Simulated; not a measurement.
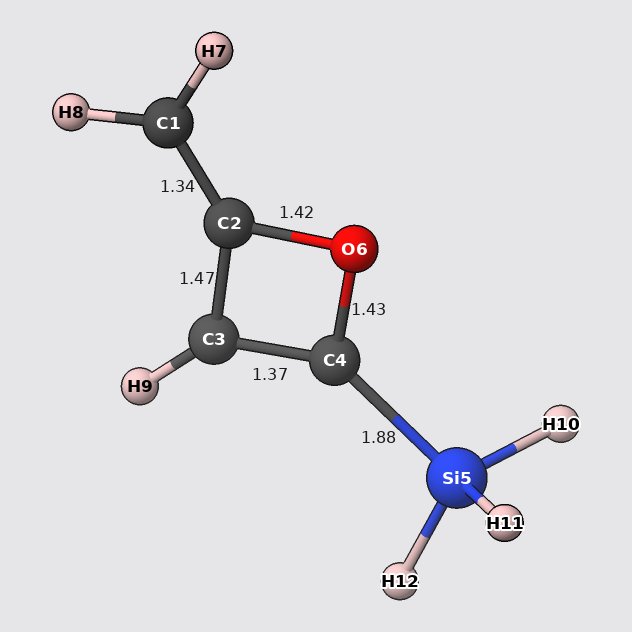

Bond lengths are marked in Å; every bond is drawn as one stick. Computed geometry: PBE-D4/def2-SVP optimisation. No frequency run is at hand to confirm it as a minimum.

Assign a bond order to each marked bond.

Answer. C1–C2 double; C2–C3 single; C2–O6 single; C3–C4 double; C4–Si5 single; C4–O6 single.

Give the structure as SMILES.

Answer. C=C1C=C([SiH3])O1

Cost: the calculation behind this (12 atoms in its input) took 13 s of wall time on 4 threads of Arm Neoverse V1. The host was shared, so the time is rough. The program was a development build.
